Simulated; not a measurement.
# Ga2Pt: a trial structure relaxed, part 3 of 3

Where does Ga2Pt go from the start given, rutile type (P4_2/mnm, No. 136)?

DFT PBE, scalar-relativistic, plane waves, PAW. The steps go on from the part before.

## (4) Full relaxation

input.yaml

```yaml
crystal:
  lattice:
    - [6.0878719613, 0.0, 0.0]
    - [0.0, 6.0878719613, 0.0]
    - [0.0, 0.0, 3.4861354672]
  atoms:
    - { symbol: Ga, position: [0.2882977417, 0.2882977417, 0.0] }
    - { symbol: Ga, position: [0.2117022583, 0.7882977417, 0.5] }
    - { symbol: Ga, position: [0.7117022583, 0.7117022583, 0.0] }
    - { symbol: Ga, position: [0.7882977417, 0.2117022583, 0.5] }
    - { symbol: Pt, position: [0.0, 0.0, 0.0] }
    - { symbol: Pt, position: [0.5, 0.5, 0.5] }
basis:
  ecutwfc: 420
kpoints:
  mp_grid: { grid: [6, 6, 12] }
hamiltonian:
  xc: pbe
scf:
  occupations: { method: gaussian, width: 0.1 }
output:
  forces: true
  stress: true
  eigenvalues: true
relax:
  adjacent_minimum: "off"
  f_tol: 0.01
  max_steps: 80
  cell: { stress_tol: 0.05 }
```

Run with:

```sh
$ dft run input.yaml --threads 1 --pin off --max-ram 2560MiB --backend cpu --events-out ev --progress --plain --runs-dir out
```

The log of the run:

```text
Warning: RAYON_NUM_THREADS=1 ignored (pool sized by the plan → 1); use --threads N
Engine: dft, aarch64-unknown-linux-gnu
Pseudopotentials: kind: paw
Pseudopotential: Ga, paw, valence charge 13, recommended cutoff 420 eV (normal), Ga.paw
Pseudopotential: Pt, paw, valence charge 18, recommended cutoff 420 eV (normal), Pt.paw
Functional definition: PBE
  parameter kappa = 0.804
  parameter beta = 0.06672455060314922
  exchange = pbe_x(kappa = kappa, mu = beta*pi^2/3)
  correlation = pbe_c(beta = beta)
Crystal: 6 atoms, lattice volume = 129.204 Å³
Basis set: ecut = 420 eV, 2559 PW (Γ), exchange–correlation on 90×90×48 points (8 copies of the dense FFT grid, shifted against one another)
Bands: 53, of which v1, the nominal top of the filled ones, is band 44 counted from 1 (43 counted from 0)
Symmetry: 16 space group operations
Space group: P42/mnm (ITA 136), of the structure as read, at distance tolerance 5.1e-5 Å
k-points: 70 of 432
Non-local potential: Ga, projectors of the file, l = 0: 2, l = 1: 2, l = 2: 3, l = 3: 1
Non-local potential: Pt, projectors of the file, l = 0: 3, l = 1: 2, l = 2: 2, l = 3: 1
PAW form: soft (Blöchl's): semilocal exchange-correlation on the pseudo side does not see the compensation charge
PAW one-centre angular grid: Ga, 590 points (default); XC on 64 Gauss nodes
PAW one-centre angular grid: Pt, 590 points (default); XC on 64 Gauss nodes
Initial density: superposition of atomic densities (neutral atoms: chi_scale 0, normalization atom), corrected by the library's trained network
Initial wavefunctions: pseudopotential atomic-orbital guess
Functional: x = pbe(κ = 0.804, μ = 0.2195149727645171), c = pbe(β = 0.06672455060314922)
SCF iter   1: F=—  HF=-40180.704591 eV  |F-HF|=—  |Δ(HF+E_count)|=         —  Δρ=4.22e-3  dr2=2.12e-2  ethr=1.77e-3  ⟨swp⟩=6.4  Hψ=12690  notcnv=0  defer=10
preconditioner: auto → LDOS  [metal: Δε(μ)=0.019 eV  Ē_g=13.414 eV  σ=0.100 eV  W_gap=0.11  n_scr=38 (ndim 8)  ℏωp=27.7 eV  f_vac=0.057  D(μ)=2.82/eV (n_scr^D=10)  β→1.0]
SCF iter   2: F=—  HF=-40180.704787 eV  |F-HF|=—  |Δ(HF+E_count)|=   1.96e-4  Δρ=2.40e-3  dr2=8.34e-3  ethr=2.41e-5  ⟨swp⟩=2.5  Hψ=6321  notcnv=0  defer=20
SCF iter   3: F=—  HF=-40180.703528 eV  |F-HF|=—  |Δ(HF+E_count)|=   1.26e-3  Δρ=9.24e-4  dr2=1.50e-3  ethr=9.47e-6  ⟨swp⟩=2.0  Hψ=6469  notcnv=0  defer=20
SCF iter   4: F=—  HF=-40180.703258 eV  |F-HF|=—  |Δ(HF+E_count)|=   2.70e-4  Δρ=2.55e-4  dr2=1.32e-4  ethr=1.71e-6  ⟨swp⟩=3.0  Hψ=6983  notcnv=0  defer=20
SCF iter   5: F=—  HF=-40180.703250 eV  |F-HF|=—  |Δ(HF+E_count)|=   8.37e-6  Δρ=7.96e-5  dr2=6.81e-6  ethr=1.50e-7  ⟨swp⟩=2.0  Hψ=5999  notcnv=0  defer=20
SCF iter   6: F=—  HF=-40180.703229 eV  |F-HF|=—  |Δ(HF+E_count)|=   2.08e-5  Δρ=1.72e-5  dr2=3.34e-7  ethr=7.74e-9  ⟨swp⟩=2.0  Hψ=5975  notcnv=0  defer=20
SCF iter   7: F=-40180.703229 eV  HF=-40180.703229 eV  |F-HF|=2.09e-8  |Δ(HF+E_count)|=   3.03e-7  Δρ=4.75e-6  dr2=2.44e-8  ethr=1.14e-10  ⟨swp⟩=8.2  Hψ=14922  notcnv=0
SCF 1 converged in 7 iterations: F = -40180.703229 eV  dr2 = 2.44e-8
relax step   1: F+E_penalty+E_count = -40180.70322947 eV  Δ(F+E_penalty+E_count) = +0.000e0 eV  max|allowed force component| = 2.278e-2 eV/Å  Δτ_max = 0.0000 Å  P = -0.149 GPa  Ω = 129.204 Å³  (7 SCF iters, dr2 threshold 1.00e-7 eV, accepted)
Crystal: 6 atoms, lattice volume = 128.711 Å³
Initial density: handed on by an earlier stage of this run
Initial wavefunctions: those handed on with the density
iter 1 solved again at ethr=1.65e-6 eV; its pass at ethr=3.10e-3 eV (dr2=1.45e-3 eV) is discarded
SCF iter   1: F=—  HF=-40180.706921 eV  |F-HF|=—  |Δ(HF+E_count)|=         —  Δρ=1.26e-3  dr2=1.19e-3  ethr=1.65e-6  ⟨swp⟩=2.4  Hψ=18073  notcnv=0
preconditioner: auto → LDOS  [metal: Δε(μ)=0.025 eV  Ē_g=13.408 eV  σ=0.100 eV  W_gap=0.14  n_scr=38 (ndim 8)  ℏωp=27.8 eV  f_vac=0.062  D(μ)=2.78/eV (n_scr^D=10)  β→1.0]
SCF iter   2: F=—  HF=-40180.706907 eV  |F-HF|=—  |Δ(HF+E_count)|=   1.36e-5  Δρ=6.64e-4  dr2=7.06e-4  ethr=1.35e-6  ⟨swp⟩=2.0  Hψ=6656  notcnv=0
SCF iter   3: F=—  HF=-40180.706782 eV  |F-HF|=—  |Δ(HF+E_count)|=   1.25e-4  Δρ=1.80e-4  dr2=5.28e-5  ethr=8.02e-7  ⟨swp⟩=2.2  Hψ=6422  notcnv=0
SCF iter   4: F=—  HF=-40180.706759 eV  |F-HF|=—  |Δ(HF+E_count)|=   2.30e-5  Δρ=2.63e-5  dr2=1.10e-6  ethr=6.00e-8  ⟨swp⟩=2.0  Hψ=4508  notcnv=0
SCF iter   5: F=-40180.706759 eV  HF=-40180.706759 eV  |F-HF|=1.00e-8  |Δ(HF+E_count)|=   6.95e-8  Δρ=7.89e-6  dr2=6.67e-8  ethr=5.35e-10  ⟨swp⟩=5.6  Hψ=15559  notcnv=0
SCF 2 converged in 5 iterations: F = -40180.706759 eV  dr2 = 6.67e-8
relax step   2: F+E_penalty+E_count = -40180.70675934 eV  Δ(F+E_penalty+E_count) = -3.530e-3 eV  max|allowed force component| = 8.243e-3 eV/Å  Δτ_max = 0.0092 Å  P = +0.041 GPa  Ω = 128.711 Å³  energy of the carried Pulay correction = +1.690e-4 eV  (5 SCF iters, dr2 threshold 4.71e-7 eV, accepted)
Crystal: 6 atoms, lattice volume = 128.176 Å³
Basis set: ecut = 420 eV, 2527 PW (Γ), exchange–correlation on 90×90×48 points (8 copies of the dense FFT grid, shifted against one another)
iter 1 solved again at ethr=5.43e-6 eV; its pass at ethr=3.10e-3 eV (dr2=4.78e-3 eV) is discarded
SCF iter   1: F=—  HF=-40180.711214 eV  |F-HF|=—  |Δ(HF+E_count)|=         —  Δρ=2.70e-3  dr2=4.61e-3  ethr=5.43e-6  ⟨swp⟩=2.0  Hψ=20213  notcnv=0
preconditioner: auto → LDOS  [metal: Δε(μ)=0.017 eV  Ē_g=13.419 eV  σ=0.100 eV  W_gap=0.09  n_scr=38 (ndim 8)  ℏωp=27.8 eV  f_vac=0.064  D(μ)=2.39/eV (n_scr^D=8)  β→1.0]
SCF iter   2: F=—  HF=-40180.711203 eV  |F-HF|=—  |Δ(HF+E_count)|=   1.11e-5  Δρ=1.22e-3  dr2=2.37e-3  ethr=5.23e-6  ⟨swp⟩=2.4  Hψ=6740  notcnv=0
SCF iter   3: F=—  HF=-40180.710817 eV  |F-HF|=—  |Δ(HF+E_count)|=   3.86e-4  Δρ=4.45e-4  dr2=3.38e-4  ethr=2.69e-6  ⟨swp⟩=2.0  Hψ=6650  notcnv=0
SCF iter   4: F=—  HF=-40180.710760 eV  |F-HF|=—  |Δ(HF+E_count)|=   5.70e-5  Δρ=8.56e-5  dr2=1.27e-5  ethr=3.85e-7  ⟨swp⟩=2.0  Hψ=4429  notcnv=0
SCF iter   5: F=—  HF=-40180.710745 eV  |F-HF|=—  |Δ(HF+E_count)|=   1.55e-5  Δρ=1.78e-5  dr2=3.52e-7  ethr=1.45e-8  ⟨swp⟩=2.7  Hψ=6867  notcnv=0
SCF iter   6: F=-40180.710745 eV  HF=-40180.710745 eV  |F-HF|=1.28e-7  |Δ(HF+E_count)|=   3.13e-8  Δρ=8.87e-6  dr2=7.28e-8  ethr=1.41e-10  ⟨swp⟩=6.7  Hψ=18686  notcnv=0
SCF 3 converged in 6 iterations: F = -40180.710745 eV  dr2 = 7.28e-8
relax step   3: F+E_penalty+E_count = -40180.71074468 eV  Δ(F+E_penalty+E_count) = -3.985e-3 eV  max|allowed force component| = 1.193e-2 eV/Å  Δτ_max = 0.0195 Å  P = +0.040 GPa  Ω = 128.176 Å³  energy of the carried Pulay correction = +3.533e-4 eV  (6 SCF iters, dr2 threshold 1.24e-7 eV, accepted)
Crystal: 6 atoms, lattice volume = 128.188 Å³
iter 1 solved again at ethr=5.64e-8 eV; its pass at ethr=3.10e-3 eV (dr2=4.96e-5 eV) is discarded
SCF iter   1: F=—  HF=-40180.710832 eV  |F-HF|=—  |Δ(HF+E_count)|=         —  Δρ=1.30e-4  dr2=1.30e-5  ethr=5.64e-8  ⟨swp⟩=3.0  Hψ=17805  notcnv=0
preconditioner: auto → LDOS  [metal: Δε(μ)=0.015 eV  Ē_g=13.418 eV  σ=0.100 eV  W_gap=0.09  n_scr=38 (ndim 8)  ℏωp=27.8 eV  f_vac=0.066  D(μ)=2.38/eV (n_scr^D=8)  β→1.0]
SCF iter   2: F=—  HF=-40180.710818 eV  |F-HF|=—  |Δ(HF+E_count)|=   1.40e-5  Δρ=5.74e-5  dr2=4.81e-6  ethr=1.47e-8  ⟨swp⟩=2.0  Hψ=6516  notcnv=0
SCF iter   3: F=—  HF=-40180.710817 eV  |F-HF|=—  |Δ(HF+E_count)|=   7.71e-7  Δρ=2.53e-5  dr2=1.10e-6  ethr=5.46e-9  ⟨swp⟩=2.0  Hψ=6652  notcnv=0
SCF iter   4: F=—  HF=-40180.710817 eV  |F-HF|=—  |Δ(HF+E_count)|=   1.99e-7  Δρ=5.85e-6  dr2=5.35e-8  ethr=1.25e-9  ⟨swp⟩=2.0  Hψ=4407  notcnv=0
SCF iter   5: F=-40180.710817 eV  HF=-40180.710817 eV  |F-HF|=9.46e-10  |Δ(HF+E_count)|=   8.58e-9  Δρ=1.11e-6  dr2=1.50e-9  ethr=1.91e-11  ⟨swp⟩=5.7  Hψ=16787  notcnv=0
SCF 4 converged in 5 iterations: F = -40180.710817 eV  dr2 = 1.50e-9
relax step   4: F+E_penalty+E_count = -40180.71081715 eV  Δ(F+E_penalty+E_count) = -7.247e-5 eV  max|allowed force component| = 2.995e-3 eV/Å  Δτ_max = 0.0003 Å  P = +0.011 GPa  Ω = 128.188 Å³  energy of the carried Pulay correction = +3.492e-4 eV  (5 SCF iters, dr2 threshold 1.68e-8 eV, accepted)
Initial wavefunctions: pseudopotential atomic-orbital guess (no wavefunctions were taken with the density)
iter 1 solved again at ethr=8.10e-8 eV; its pass at ethr=3.10e-3 eV (dr2=7.13e-5 eV) is discarded
SCF iter   1: F=—  HF=-40180.708856 eV  |F-HF|=—  |Δ(HF+E_count)|=         —  Δρ=2.88e-4  dr2=2.80e-6  ethr=8.10e-8  ⟨swp⟩=3.1  Hψ=22656  notcnv=0
preconditioner: auto → LDOS  [metal: Δε(μ)=0.015 eV  Ē_g=13.418 eV  σ=0.100 eV  W_gap=0.08  n_scr=38 (ndim 8)  ℏωp=27.8 eV  f_vac=0.066  D(μ)=2.38/eV (n_scr^D=8)  β→1.0]
SCF iter   2: F=—  HF=-40180.710529 eV  |F-HF|=—  |Δ(HF+E_count)|=   1.67e-3  Δρ=1.84e-5  dr2=5.13e-7  ethr=3.18e-9  ⟨swp⟩=2.0  Hψ=6281  notcnv=0
SCF iter   3: F=—  HF=-40180.710529 eV  |F-HF|=—  |Δ(HF+E_count)|=   3.75e-7  Δρ=1.44e-5  dr2=1.50e-7  ethr=5.83e-10  ⟨swp⟩=2.0  Hψ=6238  notcnv=0
SCF iter   4: F=—  HF=-40180.710529 eV  |F-HF|=—  |Δ(HF+E_count)|=   1.76e-7  Δρ=3.37e-6  dr2=1.29e-8  ethr=1.70e-10  ⟨swp⟩=2.0  Hψ=5980  notcnv=0
SCF iter   5: F=—  HF=-40180.710529 eV  |F-HF|=—  |Δ(HF+E_count)|=   8.70e-9  Δρ=1.56e-6  dr2=3.76e-9  ethr=1.47e-11  ⟨swp⟩=2.0  Hψ=4830  notcnv=0
SCF iter   6: F=—  HF=-40180.710529 eV  |F-HF|=—  |Δ(HF+E_count)|=  4.80e-10  Δρ=3.17e-7  dr2=1.45e-10  ethr=4.27e-12  ⟨swp⟩=2.0  Hψ=6230  notcnv=0
SCF iter   7: F=-40180.710529 eV  HF=-40180.710529 eV  |F-HF|=1.46e-11  |Δ(HF+E_count)|=  5.82e-11  Δρ=6.52e-8  dr2=6.51e-12  ethr=1.00e-12  ⟨swp⟩=4.1  Hψ=11754  notcnv=0
SCF 5 converged in 7 iterations: F = -40180.710529 eV  dr2 = 6.51e-12
relax step   5: F+E_penalty+E_count = -40180.71052907 eV  Δ(F+E_penalty+E_count) = +2.881e-4 eV  max|allowed force component| = 2.923e-3 eV/Å  Δτ_max = 0.0000 Å  P = +0.011 GPa  Ω = 128.188 Å³  stress off target by 1.67e-2 GPa  SCF on the basis re-selected at this cell (its energy is not comparable with the rows above)  (7 SCF iters)
basis re-selected at this cell: Δ(F+E_penalty+E_count) = +2.881e-4 eV, ΔP = -0.000 GPa vs the last step (what re-selecting the basis moved, of the pressure what is left beyond the Pulay correction that the steps carried, after the strain that the cell walked since its last selection, with what the two solves' SCF thresholds leave and, on support functions, any second-order correction that the steps lacked; it is no measure of the basis error at this ecutwfc). This SCF's stress stands 1.67e-2 GPa from its target on what of the cell is left free (relax.cell.stress_tol is 5.00e-2 GPa) and its largest allowed force component is 2.92e-3 eV/Å (relax.f_tol is 1.00e-2 eV/Å): within both
SCF converged after 7 iterations
Free energy (F): -40180.710529 eV
Harris-Foulkes:  -40180.710529 eV  (|F-HF|=1.46e-11)
Internal energy: -40180.698618 eV  (E = F + TS)
E sigma→0 (E₀):  -40180.704574 eV
Entropy (-TS):   -0.011911 eV (-1.985 meV/atom)
Fermi energy:    10.396791 eV
--- Per-component energies (eV) ---
  E_band       = -825.806454
  E_kinetic    = 1735.097202
  E_local      = -12968.365333  (includes V_loc(G=0)·N_el)
  E_nonlocal   = 2089.767536
  E_hartree    = 5682.420388
  E_xc         = -800.563091
  E_vxc        = -837.611875  (∫ρ·V_xc dr)
  E_paw        = -26855.409216  (= ΣΔE_a)
  E_vpaw       = -2209.534655  (= ΣTr[D̂ρ^β])
  E_aug_tail   = -0.000075  (compensation charges beyond the density's cutoff)
  E_ewald      = -9063.646029
  E_smearing   = -0.011911  (= −TS)
  E_closure    = -0.000000  (closes the sum)
  Σ components = -40180.710529   (vs F -40180.710529, Δ=0.00e0)
--- Forces (eV/Å), atoms counted from 1 ---
  atom   1  Ga     0.00292341     0.00292341    -0.00000000
  atom   2  Ga    -0.00292341     0.00292341     0.00000000
  atom   3  Ga    -0.00292341    -0.00292341     0.00000000
  atom   4  Ga     0.00292341    -0.00292341    -0.00000000
  atom   5  Pt     0.00000000    -0.00000000     0.00000000
  atom   6  Pt    -0.00000000    -0.00000000    -0.00000000
  max |Σ_I F_I| component: 8.67e-19 eV/Å
--- Stress (GPa, compression-positive) ---
        0.016707      -0.000000       0.000000
       -0.000000       0.016707      -0.000000
        0.000000      -0.000000      -0.001912
  P = ⅓ Tr σ = 0.0105 GPa (0.105 kbar)
--- Band table (eV; the first three rows and the last of 70) ---
  k-point 0: bands = ["-88.1677", "-88.1677", "-42.4495", "-42.4495", "-42.4451", "-42.4451", "-42.3025", "-42.3024", "-4.3659", "-4.3520", "-4.3191", "-4.3191", "-4.3045", "-4.2847", "-4.2827", "-4.2805", "-4.2805", "-4.2653", "-4.2530", "-4.2530", "-4.2307", "-4.2179", "-4.2179", "-4.2149", "-4.2038", "-4.2038", "-4.1951", "-4.1591", "0.7696", "3.6003", "4.4500", "4.4500", "4.8968", "5.7069", "5.7491", "7.0436", "7.0460", "7.0460", "7.1128", "7.2544", "7.7741", "7.7741", "9.6140", "9.6140", "10.6297", "11.9842", "13.5993", "13.8587", "16.0594", "16.0594", "17.5089", "17.6912", "18.6289"]
  k-point 1: bands = ["-88.1677", "-88.1677", "-42.4494", "-42.4494", "-42.4450", "-42.4450", "-42.3041", "-42.3040", "-4.3633", "-4.3480", "-4.3174", "-4.3174", "-4.3041", "-4.2844", "-4.2807", "-4.2807", "-4.2783", "-4.2600", "-4.2529", "-4.2529", "-4.2348", "-4.2197", "-4.2197", "-4.2180", "-4.1992", "-4.1992", "-4.1961", "-4.1656", "0.8691", "3.7144", "4.4521", "4.4521", "4.9636", "5.7654", "5.8137", "6.9627", "6.9627", "7.0545", "7.0989", "7.2606", "7.7487", "7.7487", "9.8173", "9.8173", "10.6562", "11.8287", "13.4024", "13.6443", "16.0320", "16.0320", "16.9857", "17.1580", "17.4809"]
  k-point 2: bands = ["-88.1676", "-88.1676", "-42.4491", "-42.4491", "-42.4446", "-42.4446", "-42.3085", "-42.3084", "-4.3563", "-4.3384", "-4.3137", "-4.3137", "-4.3043", "-4.2816", "-4.2816", "-4.2815", "-4.2651", "-4.2532", "-4.2532", "-4.2461", "-4.2460", "-4.2257", "-4.2204", "-4.2204", "-4.1994", "-4.1891", "-4.1891", "-4.1835", "1.1647", "4.0299", "4.4468", "4.4468", "5.1762", "5.9332", "5.9890", "6.7770", "6.7770", "7.0348", "7.0898", "7.2746", "7.7436", "7.7436", "10.2987", "10.2987", "10.7404", "11.1355", "12.9057", "13.7620", "15.3615", "15.3615", "15.5456", "16.2484", "16.7952"]
  k-point 69: bands = ["-88.1673", "-88.1673", "-42.4477", "-42.4477", "-42.4431", "-42.4431", "-42.3264", "-42.3264", "-4.3258", "-4.3258", "-4.3192", "-4.3192", "-4.3132", "-4.3132", "-4.2891", "-4.2891", "-4.2856", "-4.2856", "-4.2715", "-4.2715", "-4.2111", "-4.2111", "-4.1789", "-4.1789", "-4.1784", "-4.1784", "-4.1439", "-4.1439", "4.1100", "4.1100", "4.5227", "4.5227", "5.9235", "5.9235", "6.1211", "6.1211", "7.1629", "7.1629", "7.3652", "7.3652", "8.4826", "8.4826", "9.0819", "9.0819", "9.5102", "9.5102", "14.4914", "14.4914", "14.7889", "14.7889", "15.7269", "15.7269", "15.9467"]
--- Relaxed structure (4 steps of the walk, 4 accepted, 1 SCFs on fresh bases) ---
  F+E_penalty+E_count = -40180.71052907 eV   max|allowed force component| = 2.923e-3 eV/Å   (the final SCF, on the basis selected at the relaxed cell)
  cell:  # Å, volume = 128.1877 Å³
    - [6.153443518132989, -1.7394375156045622e-34, 0.0]
    - [-1.7394375156045622e-34, 6.153443518132989, 0.0]
    - [0.0, 0.0, 3.385400407112708]
  atoms:
    - { symbol: Ga, position: [0.28493169552536574, 0.28493169552536574, 0.0] }
    - { symbol: Ga, position: [0.21506830447463424, 0.7849316955253658, 0.5000000000000001] }
    - { symbol: Ga, position: [0.7150683044746342, 0.7150683044746342, 0.0] }
    - { symbol: Ga, position: [0.7849316955253658, 0.21506830447463424, 0.5000000000000001] }
    - { symbol: Pt, position: [7.049480716255654e-20, 1.9070700463975826e-19, 0.0] }
    - { symbol: Pt, position: [0.49999999999999994, 0.49999999999999994, 0.5000000000000001] }
```

Wall time 2.1 min (1 thread of Arm Neoverse V2, shared host); peak memory 0.62 GiB.

The steps of the relaxation:

| step | energy from step 1 (eV/cell) | largest force component (eV/Å) | pressure (GPa) | volume (Å³) |
| --- | --- | --- | --- | --- |
| 1 | 0.0000 | 0.0228 | -0.15 | 129.20 |
| 2 | -0.0035 | 0.0082 | 0.04 | 128.71 |
| 3 | -0.0075 | 0.0119 | 0.04 | 128.18 |
| 4 | -0.0076 | 0.0030 | 0.01 | 128.19 |
| 5 | -0.0073 | 0.0029 | 0.01 | 128.19 |

Step 1 is the start. Step 5 repeats the geometry before it on a plane-wave basis chosen anew for that cell, so its energy need not be comparable with the rows above.

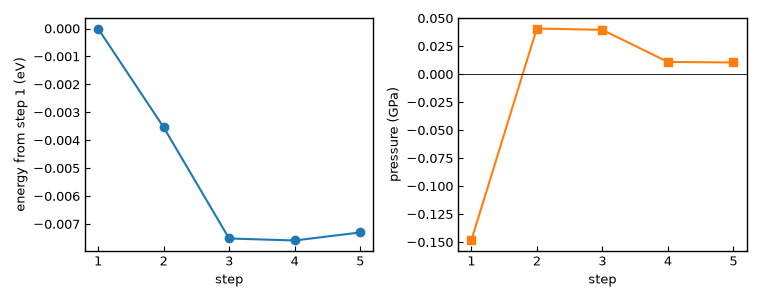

Energy and pressure along the relaxation.

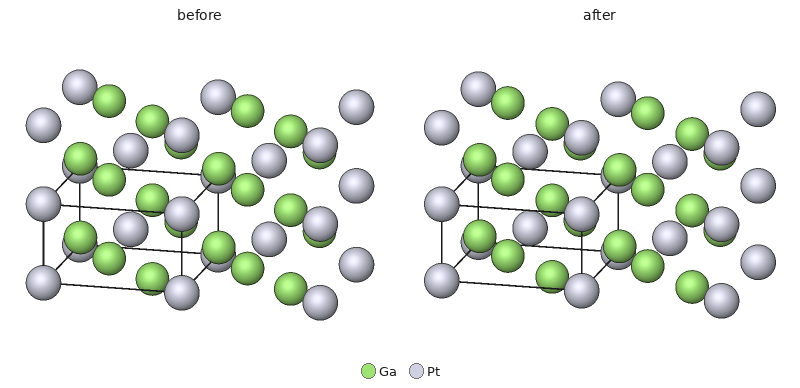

Before and after, at one scale.

|  | before | after | change |
| --- | --- | --- | --- |
| a (Å) | 6.088 | 6.153 | +1.1 % |
| b (Å) | 6.088 | 6.153 | +1.1 % |
| c (Å) | 3.486 | 3.385 | -2.9 % |
| volume (Å³/atom) | 21.53 | 21.36 | -0.8 % |
| shortest distance (Å) | 2.482 | 2.480 | -0.1 % |
| space group (0.01 Å) | P4_2/mnm | P4_2/mnm | same |

Forces and stress were held to the start's 16 operations: a distortion of lower symmetry was not tested.

## (5) Results

What follows sums up all 3 parts. Changes of volume or cell count from the first structure of part 1.

Formation energies count from the elements, computed with the same settings in runs not shown here.

```
                          quantity                                                                      value
                              cell  a = 6.153 Å, b = 6.153 Å, c = 3.385 Å, α = 90.00°, β = 90.00°, γ = 90.00°
                       space group                                                         P4_2/mnm (No. 136)
                            volume                                                              21.36 Å³/atom
                   gap on the mesh                                                               none (metal)
formation energy from the elements                                                             -0.431 eV/atom
```

**Reading.** The space group stayed P4_2/mnm, and from the first guess the volume went from 17.76 to 21.36 Å³/atom. With -0.43 eV/atom it lies under the elements, which doesn't yet make it stable against other compounds of them. The runs treat Pt without spin-orbit coupling.
